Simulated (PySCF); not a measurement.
## NMR shielding calculation of C5H3F3S

The run: NMR shielding calculation of C5H3F3S. Method and program: GIAO KT2/pcSseg-1 NMR shielding, non-relativistic, gas phase (PySCF 2.14.0).

The geometry comes from this level: GFN2-xTB. It belongs to a series of runs on one base structure; here: KT2/pcSseg-1; conv 1e-07. Figures and captions count atoms from 1; the log counts them from 0 in places.

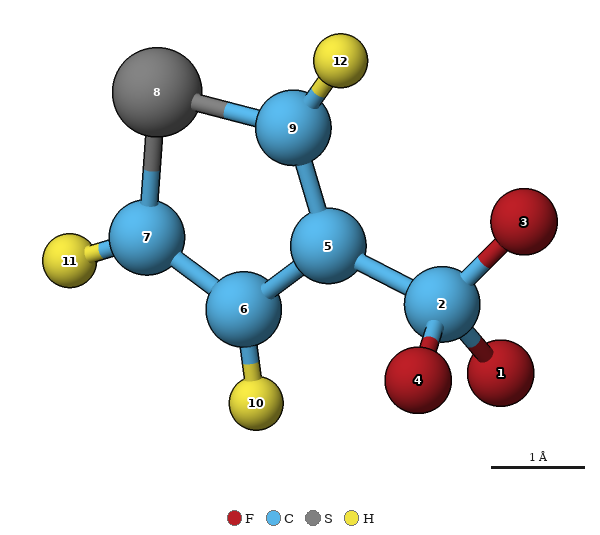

**Figure 1.** The structure as given in the input (ball-and-stick view, seen at a tilt; atoms are numbered from 1 in the order of the input).

## Input
```
{"job": {"kind": "nmr", "xc": "KT2", "basis": "pcSseg-1", "pop": false, "scf": {"conv": 1e-07}}, "charge": 0, "multiplicity": 1}
F     -1.753461    -1.609887     0.648720
C     -1.635833    -0.397093     0.083765
F     -2.450280     0.425394     0.761636
F     -2.160797    -0.511330    -1.152832
C     -0.223781     0.081848     0.056798
C      0.867227    -0.756453    -0.287605
C      2.045238    -0.086175    -0.259101
S      1.844398     1.562757     0.180513
C      0.154394     1.363036     0.331191
H      0.758918    -1.796620    -0.534111
H      3.025703    -0.462392    -0.470328
H     -0.470527     2.186230     0.615327
```

The first line tells a small driver script what to run in PySCF; the rest is the geometry in Å.

Run on 1 CPU thread, shared host.

Launch command:
```bash
OMP_NUM_THREADS=1 python <driver script> task.json out
```

## What the program printed
```
final grid: 118720 points
cycle   1  E = -900.2405041841  dE =  1.623e+00  |g| = 1.074e+00  |ddm| = 3.585e+00
cycle   2  E = -899.8021457489  dE =  4.384e-01  |g| = 1.960e+00  |ddm| = 1.982e+00
cycle   3  E = -900.4306927851  dE = -6.285e-01  |g| = 1.066e-01  |ddm| = 1.381e+00
cycle   4  E = -900.4314923919  dE = -7.996e-04  |g| = 8.678e-02  |ddm| = 2.105e-01
cycle   5  E = -900.4331921668  dE = -1.700e-03  |g| = 3.639e-02  |ddm| = 1.246e-01
cycle   6  E = -900.4335419267  dE = -3.498e-04  |g| = 1.046e-02  |ddm| = 4.325e-02
cycle   7  E = -900.4335689130  dE = -2.699e-05  |g| = 2.119e-03  |ddm| = 1.026e-02
cycle   8  E = -900.4335698179  dE = -9.049e-07  |g| = 6.330e-04  |ddm| = 2.328e-03
cycle   9  E = -900.4335698940  dE = -7.608e-08  |g| = 2.162e-04  |ddm| = 7.658e-04
converged SCF energy = -900.4335698940

GIAO shielding tensors (ppm)
atom      isotropic    diamagn.    paramagn.     s11        s22        s33       span
  0 F      228.660     475.340    -246.680    155.787    205.114    325.080    169.292
  1 C       54.185     239.166    -184.981     47.158     52.126     63.271     16.113
  2 F      243.700     474.303    -230.603    170.907    220.501    339.691    168.784
  3 F      212.186     474.809    -262.624    128.225    200.822    307.510    179.285
  4 C       56.015     262.983    -206.968     -2.420     44.992    125.472    127.892
  5 C       65.175     247.733    -182.558     -9.599     51.683    153.441    163.041
  6 C       62.282     260.488    -198.206    -14.159     57.905    143.100    157.258
  7 S      301.510    1058.117    -756.607    178.527    305.233    420.769    242.242
  8 C       63.268     253.636    -190.368    -13.910     54.337    149.378    163.288
  9 H       24.281      31.307      -7.026     20.572     25.268     27.005      6.433
 10 H       24.579      30.475      -5.896     21.350     24.665     27.720      6.370
 11 H       24.251      31.434      -7.183     20.543     25.244     26.967      6.424
```

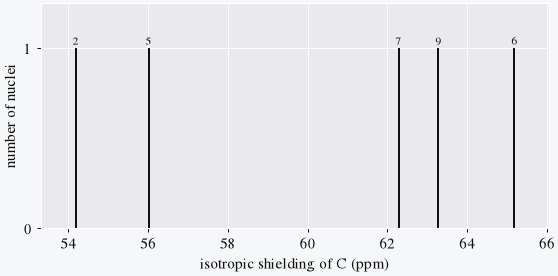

**Figure 2.** Isotropic shieldings of the carbon nuclei in this fixed geometry, labelled by atom number; shielding grows to the right, so chemical shift grows to the left. The least shielded is C2 (54.2 ppm), the most shielded C6 (65.2 ppm).

## Results in brief

```tsv
quantity	value
outcome	converged
total energy	−900.433570 hartree
HOMO	−6.52 eV
LUMO	−1.88 eV
dipole moment	2.45 D
isotropic shielding, F	212.2 to 243.7 ppm
isotropic shielding, C	54.2 to 65.2 ppm
isotropic shielding, S	301.5 ppm
isotropic shielding, H	24.3 to 24.6 ppm
wall time	21 s
peak memory	0.71 GiB
```

Settings chosen away from the usual ones: KT2/pcSseg-1; conv 1e-07.

Hardware used: one thread of Arm Neoverse V2. The machine was shared with other jobs.
